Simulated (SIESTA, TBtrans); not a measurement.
# 5 atomic layers of ZnSe(001), Se-terminated, between Pd(100) leads (relaxed at zero bias, lead layers held): electron transport, part 3 of 3

A study of how the conductance of 5 atomic layers of ZnSe(001), Se-terminated, between Pd(100) leads (relaxed at zero bias, lead layers held) changes with the level of theory. The current runs along the third cell vector; the first and last atoms are layers of the leads.

SIESTA 5.4.2 and TBtrans 5.4.2; PBE, numerical atomic orbitals (DZP), PseudoDojo norm-conserving files converted to PSML; other levels are named step by step (the session's first sound run).

So far, conductance (G₀): step 5 (transmission at zero bias, case PBE, DZP, periodic) 0.276. Also open channels of the lead: step 5 3.16.

In doubt: a PseudoDojo file used here is known to give poor structures and forces (steps 6, 7), which bears on pressures, cells, forces and phonons.

## Step 6: Self-consistent junction, 0 V, case basis SZP

This step: PBE, numerical atomic orbitals (SZP), PseudoDojo norm-conserving files converted to PSML; periodic run of the junction (SIESTA 5.4.2).

Changed here: basis SZP. A smaller basis is cheaper as a rule and a larger one more complete; the conductance shows what that is worth. The electrode was run again at this level first.

The input, DEV.fdf:

```
SystemLabel DEV
NumberOfAtoms 31
NumberOfSpecies 3
%block ChemicalSpeciesLabel
  1 46 Pd
  2 34 Se
  3 30 Zn
%endblock ChemicalSpeciesLabel
LatticeConstant 1.0 Ang
%block LatticeVectors
  3.940000 0.000000 0.000000
  0.000000 3.940000 0.000000
  0.000000 0.000000 33.135640
%endblock LatticeVectors
AtomicCoordinatesFormat Ang
%block AtomicCoordinatesAndAtomicSpecies
  0.000000 0.000000 0.985000 1
  1.970000 1.970000 0.985000 1
  1.970000 0.000000 2.955000 1
  0.000000 1.970000 2.955000 1
  0.000000 0.000000 4.925000 1
  1.970000 1.970000 4.925000 1
  1.970000 0.000000 6.895000 1
  0.000000 1.970000 6.895000 1
  -0.000000 0.000000 8.887994 1
  1.970000 1.970000 8.823023 1
  1.970000 -0.000000 10.749972 1
  -0.000000 1.970000 10.914048 1
  0.000000 -0.000000 12.601397 2
  1.970000 -0.000000 14.110800 3
  1.970000 1.970000 15.583261 2
  0.000000 1.970000 17.054998 3
  0.000000 0.000000 18.565119 2
  1.970000 -0.000000 20.250161 1
  -0.000000 1.970000 20.414387 1
  0.000000 0.000000 22.276835 1
  1.970000 1.970000 22.340901 1
  1.970000 -0.000000 24.275267 1
  -0.000000 1.970000 24.268308 1
  0.000000 0.000000 26.240640 1
  1.970000 1.970000 26.240640 1
  1.970000 0.000000 28.210640 1
  0.000000 1.970000 28.210640 1
  0.000000 0.000000 30.180640 1
  1.970000 1.970000 30.180640 1
  1.970000 0.000000 32.150640 1
  0.000000 1.970000 32.150640 1
%endblock AtomicCoordinatesAndAtomicSpecies
XC.Functional GGA
XC.Authors PBE
PAO.BasisSize SZP
PAO.EnergyShift 0.01 Ry
PAO.SplitNorm 0.15
Mesh.Cutoff 300 Ry
ElectronicTemperature 300 K
Spin non-polarized
MaxSCFIterations 200
SCF.MustConverge true
SCF.DM.Tolerance 0.0001
SCF.H.Tolerance 0.001 eV
SCF.Mixer.Method Pulay
SCF.Mixer.Weight 0.05
SCF.Mixer.History 10
WriteMullikenPop 1
%block kgrid.MonkhorstPack
  8 0 0 0.0
  0 8 0 0.0
  0 0 2 0.0
%endblock kgrid.MonkhorstPack
%block TS.Elecs
  Left
  Right
%endblock TS.Elecs
%block TS.Elec.Left
  HS ELEC.TSHS
  DM-init bulk
  chemical-potential Left
  semi-inf-direction -A3
  electrode-position 1
  bulk true
  Eta 0.0001 eV
  Out-of-core true
  tbt.Out-of-core false
%endblock TS.Elec.Left
%block TS.Elec.Right
  HS ELEC.TSHS
  DM-init bulk
  chemical-potential Right
  semi-inf-direction +A3
  electrode-position end -1
  bulk true
  Eta 0.0001 eV
  Out-of-core true
  tbt.Out-of-core false
%endblock TS.Elec.Right
%block TS.ChemPots
  Left
  Right
%endblock TS.ChemPots
%block TS.ChemPot.Left
  mu V/2
  contour.eq
    begin
      C-Left
      T-Left
    end
%endblock TS.ChemPot.Left
%block TS.Contour.C-Left
  part circle
  from -150.0 eV + V/2 to -10 kT + V/2
  points 40
  method g-legendre
%endblock TS.Contour.C-Left
%block TS.Contour.T-Left
  part tail
  from prev to inf
  points 10
  method g-fermi
%endblock TS.Contour.T-Left
%block TS.ChemPot.Right
  mu -V/2
  contour.eq
    begin
      C-Right
      T-Right
    end
%endblock TS.ChemPot.Right
%block TS.Contour.C-Right
  part circle
  from -150.0 eV - V/2 to -10 kT - V/2
  points 40
  method g-legendre
%endblock TS.Contour.C-Right
%block TS.Contour.T-Right
  part tail
  from prev to inf
  points 10
  method g-fermi
%endblock TS.Contour.T-Right
TS.Elecs.Neglect.Principal true
TS.Contours.Eq.Pole 2.5 eV
%block TS.Contours.nEq
  neq
%endblock TS.Contours.nEq
%block TS.Contour.nEq.neq
  part line
  from -|V|/2 - 5 kT to |V|/2 + 5 kT
  delta 0.02 eV
  method mid-rule
%endblock TS.Contour.nEq.neq
Diag.ParallelOverK true
SaveElectrostaticPotential true
DM.UseSaveDM true
SolutionMethod diagon
TS.HS.Save true
```

The run is started by

```console
> OMP_NUM_THREADS=1 mpirun -n 4 siesta DEV.fdf > szp.scf0.out
```

The log of the run:

```text
[...]
initatomlists: Number of atoms, orbitals, and projectors:     31   406   558
siesta: k-grid: Number of k-points = 77
Attempting to read DM from file... Failed...
InitMesh: MESH = 48 x 48 x 360 = 829440
[...]
iscf     Eharris(eV)        E_KS(eV)     FreeEng(eV)     dDmax    Ef(eV) dHmax(eV)
[...]
scf:   43  -117088.676161  -117088.676161  -117088.824802  0.000016 -5.084722  0.003323
   scf:   44  -117088.676161  -117088.676161  -117088.824802  0.000018 -5.084798  0.003755
   scf:   45  -117088.676138  -117088.676150  -117088.824802  0.000075 -5.084943  0.002782
   scf:   46  -117088.676152  -117088.676151  -117088.824802  0.000026 -5.084933  0.000881
[...]
SCF Convergence by DM+H criterion
max |DM_out - DM_in|         :     0.0000261974
max |H_out - H_in|      (eV) :     0.0008809489
SCF cycle converged after 46 iterations
siesta:         Total = -117088.676151
siesta:         Fermi =      -5.084933
Job completed
```

The job ended after 4.8 min (4 MPI ranks of Arm Neoverse V2, shared host; peak memory 1.3 GiB).

Numbers from this step:

```
free energy  : -117088.8248 eV
Fermi energy : -5.085 eV
orbitals     : 406
lead step    : -0.003345 eV
```

Counted from each run's Fermi level, the end layer's on-site energies lie 0.0033 eV from those of the bulk electrode, a small step on average.

## Step 7: Transmission at zero bias, case basis SZP

This step: PBE, numerical atomic orbitals (SZP), PseudoDojo norm-conserving files converted to PSML; Hamiltonian of the periodic cell between leads' self-energies (TBtrans 5.4.2).

The input, TBT.fdf:

```
TS.Voltage 0 eV
TBT.HS DEV.TSHS
%block TBT.k
  14 0 0 0.0
  0 14 0 0.0
  0 0 1 0.0
%endblock TBT.k
%block TBT.Contour.line
  from -1.02 eV to 1.02 eV
  delta 0.04 eV
  method mid-rule
%endblock TBT.Contour.line
TBT.T.Bulk true
TBT.DOS.Gf true
TBT.T.Eig 0
TBT.Elecs.Eta 0.0001 eV
%include DEV.fdf
```

The run is started by

```console
> OMP_NUM_THREADS=1 mpirun -n 4 tbtrans TBT.fdf > szp.tbt0.out
```

The log of the run:

```text
[set-up: chosen lines alone; mixer, timer, moment and ruler lines and repeats of a warning are left out throughout]
                           *  WELCOME TO TBtrans  *
reinit: Reading from file TBT.fdf
reinit: System Label: DEV
tbt: Number of transport k-points = 100
tbt: Electronic temperature (reference)             =  300.0000 K
tbt: No applied bias
tbt:           >> Electrodes <<
tbt: >> Left
tbt:   Chemical shift                               =    0.000000 eV
tbt:   Electronic temperature                       =  300.000000 K
[...]
tbt:   Electronic temperature                       =  300.000000 K
tbt:   Electrode self-energy imaginary Eta          =  0.1000E-03 eV
ts:              >> TBtrans contour <<
 Left principal cell is perfect!
 Right principal cell is perfect!
Region (15): [A]-device
  [ 9 -- 23 ]
  [ 1 -- 8 ]
  [ 9 -- 14 ]
  [ 24 -- 31 ]
  [ 17 -- 23 ]
Region (3): [TRI] device region
tbt: [memory] sum of electrode and sparse: 8.162 MB
tbt: Estimated file size of DEV.TBT.nc: 7.966 MB
[...]
Currents (ensure entire Fermi function window):
Left -> Right, V [V] / I [A]:  0.00000     V /  0.00000     A
Left -> Right, V [V] / P [W]:  0.00000     V /  0.00000     W
```

The job ended after 2.3 min (4 MPI ranks; peak memory 0.2 GiB).

Numbers from this step:

```yaml
transmission_at_the_fermi_level: 0.2387
open_channels_of_the_lead: 3.078
conductance: 0.2432 G₀
conductance_per_area: 1.21e14 S/m²
```

One spin. The transmission by energy, zero at the Fermi level:

| energy (eV) | transmission |
| --- | --- |
| -1.000 | 0.0881 |
| -0.840 | 0.116 |
| -0.680 | 0.117 |
| -0.520 | 0.187 |
| -0.400 | 0.202 |
| -0.240 | 0.268 |
| -0.200 | 0.268 |
| -0.080 | 0.270 |
| -0.040 | 0.276 |
| 0.000 | 0.239 |
| 0.080 | 0.190 |
| 0.240 | 0.125 |
| 0.400 | 0.0756 |
| 0.520 | 0.0501 |
| 0.680 | 0.0434 |
| 0.840 | 0.0441 |
| 1.000 | 0.0468 |

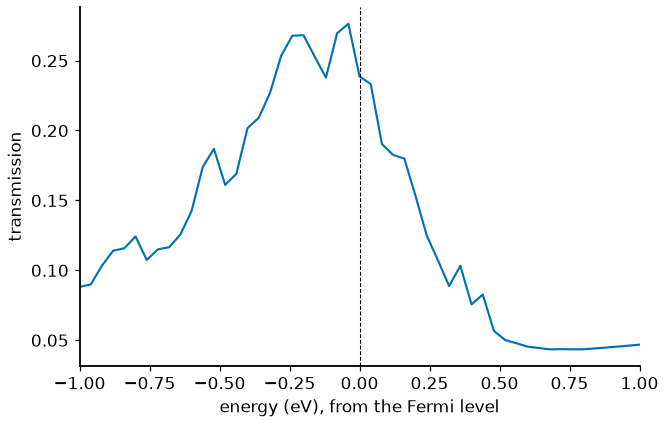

Transmission against energy.

The conductance is 0.243 G0, 12 % under that of the case PBE, DZP, periodic. Per area that is a resistance of 0.00824 Ω µm², or 7.58 fΩ m² once the contact resistance of the lead's 3.059 channels (thermal mean) is taken off.

## Step 8: The ladder of levels

This step: transmission of one junction over levels of basis, functional and code, with cost (SIESTA post-processed).

The levels are set side by side. They share one geometry, unless a row names other leads, so they differ by the settings that each row names.

Times from shared hosts. Ladder, by row:

| level | program | T at E_F, sum over listed spins | conductance (G0) | r.m.s. of T(E) from the first row | core-minutes, all zero-bias steps |
| --- | --- | --- | --- | --- | --- |
| PBE, DZP, periodic | TBtrans | 0.2561 | 0.2761 | 0 | 75.26 |
| basis SZP | TBtrans | 0.2387 | 0.2432 | 0.04179 | 29.16 |

1e-10 stands for smaller values and for energies where a level's lead has no channel. The transmission by energy, zero at the Fermi level:

| energy (eV) | PBE, DZP, periodic | basis SZP |
| --- | --- | --- |
| -1.000 | 0.114 | 0.0881 |
| -0.880 | 0.140 | 0.114 |
| -0.840 | 0.164 | 0.116 |
| -0.760 | 0.148 | 0.107 |
| -0.640 | 0.168 | 0.126 |
| -0.520 | 0.227 | 0.187 |
| -0.400 | 0.269 | 0.202 |
| -0.280 | 0.317 | 0.253 |
| -0.240 | 0.334 | 0.268 |
| -0.160 | 0.316 | 0.253 |
| -0.080 | 0.323 | 0.270 |
| -0.040 | 0.317 | 0.276 |
| 0.000 | 0.256 | 0.239 |
| 0.040 | 0.270 | 0.233 |
| 0.160 | 0.202 | 0.180 |
| 0.280 | 0.123 | 0.107 |
| 0.360 | 0.130 | 0.103 |
| 0.400 | 0.0936 | 0.0756 |
| 0.440 | 0.116 | 0.0827 |
| 0.520 | 0.0751 | 0.0501 |
| 0.640 | 0.0719 | 0.0444 |
| 0.760 | 0.0745 | 0.0435 |
| 0.880 | 0.0799 | 0.0447 |
| 1.000 | 0.0876 | 0.0468 |

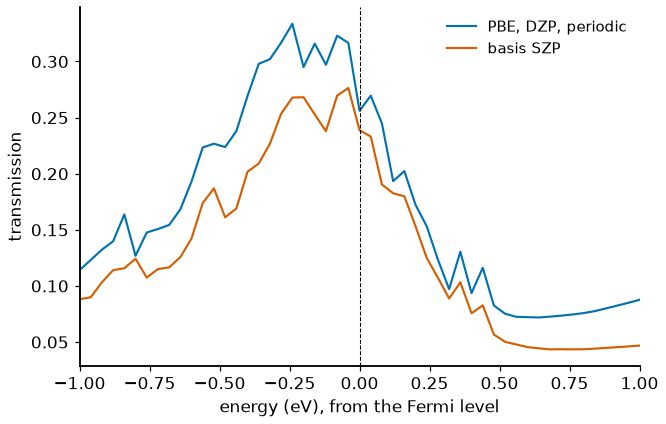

Transmission, plotted against energy.

## Step 9: What came out

- conductance, PBE, DZP, periodic: 0.276 G₀
- conductance, basis SZP: 0.243 G₀
- largest force component left on a free atom in the relaxation shown, at its settings: 0.0871 eV/Å

**Reading.** The conductance is 0.276 G0 by PBE, DZP, periodic and spans 0.243 (basis SZP) to 0.276 G0 (PBE, DZP, periodic) over the 2 levels of the ladder counted here; side tests aren't counted. So the choice hardly matters here. In the case PBE, DZP, periodic the junction passes 8.7 % of what the lead's channels allow. Among rungs that give a conductance the cost spans 29 to 75 core-minutes on shared hosts, where costs within about 30 % count as alike and the number of cycles enters too; no other level comes within 10 % of the conductance by PBE, DZP, periodic. In the case basis SZP T(E) doesn't run one way near the Fermi level; it lies from 0.19 to 0.28 within 0.08 eV. The transverse mesh and the energy step were not refined, so the conductance is not shown to be converged. The barrier is strained to the lead's lattice, with one termination and registry; semilocal functionals give it too small a gap. Of the session's 8 records, 1 is not shown: repeated electrode runs and relaxations, cycles of the same form as earlier ones, some side tests of settings, or summaries that rest on unsound runs.

[Logs are printed without paths, hosts, clocks, repeated set-up lines and the standing remarks that a program may print on its own settings, such as how far it seeks lower states.]

[Hosts, paths, dates, database ids (printed as entryN), source tags and the programs' standing remarks are cut or masked in the printed files.]

[The hand estimate by Mott's formula is printed only where it lies within 25 % of the full integral.]
